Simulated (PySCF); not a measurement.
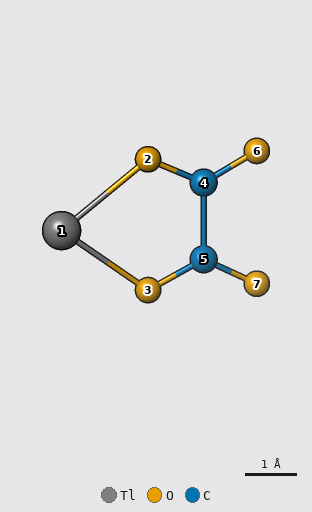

Starting structure of TlC$_{2}$O$_{4}$ (charge +1). A ball-and-stick model, seen at a tilt.

The calculation used PySCF 2.14.0, RKS PBE0, Tl def2-SVP with ECP60, O def2-SVP, C def2-SVP; non-relativistic Hamiltonian with scalar-relativistic core potentials; density fitting.

Input
```
mol = gto.M(atom='''
Tl     0.00000     0.00000    -0.87748
O      1.33000    -0.00000     0.91252
O     -1.33000     0.00000     0.91252
C      0.78000    -0.00000     2.06252
C     -0.78000     0.00000     2.06252
O      1.35000    -0.00000     3.16252
O     -1.35000     0.00000     3.16252''',
    basis={'Tl': 'def2-SVP', 'O': 'def2-SVP', 'C': 'def2-SVP'},
    ecp={'Tl': 'def2-SVP'},
    charge=1, spin=0)
mf = dft.RKS(mol, xc='PBE0')
mf.grids.atom_grid = (50, 194)  # f atoms: at least (60, 302), unpruned
mf = mf.density_fit()  # Tl def2-universal-JKFIT, O def2-universal-JKFIT, C def2-universal-JKFIT
mf.conv_tol = 1e-08; mf.max_cycle = 55
mf.kernel(dm0)
# quasi-Newton relaxation in Cartesian coordinates to a largest gradient under 0.00045 Eh/bohr, steps kept in the point group
```

Run as
```bash
OMP_NUM_THREADS=2 python run.py
```

### Predict the outcome.

The energy falls by 7.490 eV in 55 geometry steps. Largest force component: 8.7 eV/Å at the start, 0.012 eV/Å at the end. The largest moves after the best rigid fit, 2.43 Å, are those of O6 and O7. By element the largest moves are O 2.43 Å, C 2.12 Å, Tl 0.21 Å. Some distances before and after: C4–C5 1.560 → 5.799 Å, Tl1–O2 2.230 → 2.778 Å, O2–C4 1.275 → 1.171 Å, C4–O6 1.239 → 1.147 Å. Bonds break: C4–C5 (1.56 → 5.80 Å). Bond angles that change, for instance: O3–C5–O7 127.0° → 179.9°.

Step by step:

| step | E − E(0), eV | largest force component, eV/Å |
| --- | --- | --- |
| 0 | 0.0000 | 8.6561 |
| 1 | -1.7814 | 7.2946 |
| 2 | -5.3018 | 6.4890 |
| 3 | -6.4261 | 5.8229 |
| 4 | -6.8678 | 1.5611 |
| 5 | -6.9957 | 0.6216 |
| 6 | -7.0984 | 0.7301 |
| 7 | -7.2053 | 0.5858 |
| 8 | -7.2925 | 0.2361 |
| 9 | -7.3289 | 0.1121 |
| 10 | -7.3419 | 0.1262 |
| 12 | -7.3540 | 0.1436 |
| 15 | -7.3914 | 0.7909 |
| 17 | -7.4224 | 0.2212 |
| 19 | -7.4292 | 0.6175 |
| 22 | -7.4503 | 0.2705 |
| 24 | -7.4610 | 0.5587 |
| 27 | -7.4703 | 0.4728 |
| 29 | -7.4747 | 0.1235 |
| 31 | -7.4774 | 0.2484 |
| 34 | -7.4832 | 0.1412 |
| 36 | -7.4852 | 0.0589 |
| 38 | -7.4858 | 0.0832 |
| 41 | -7.4865 | 0.0868 |
| 43 | -7.4872 | 0.0471 |
| 46 | -7.4877 | 0.0258 |
| 48 | -7.4882 | 0.0573 |
| 50 | -7.4886 | 0.0558 |
| 53 | -7.4898 | 0.0654 |
| 55 | -7.4899 | 0.0120 |

The structure at the end:

```xyz
7

Tl    0.0000    0.0000   -0.6661
O     2.0255    0.0000    1.2357
O    -2.0255    0.0000    1.2357
C     2.8994    0.0000    2.0156
C    -2.8994    0.0000    2.0156
O     3.7547    0.0000    2.7806
O    -3.7547    0.0000    2.7806
```

The end point in the same view:

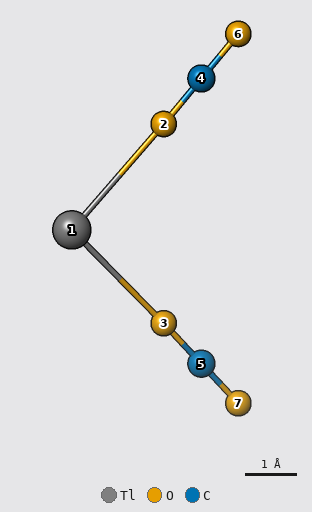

Run time: the PySCF run behind this (7 atoms in its input) needed 3.6 min of wall time on 2 threads of Arm Neoverse V1. The host was shared with other jobs, which can slow a run.
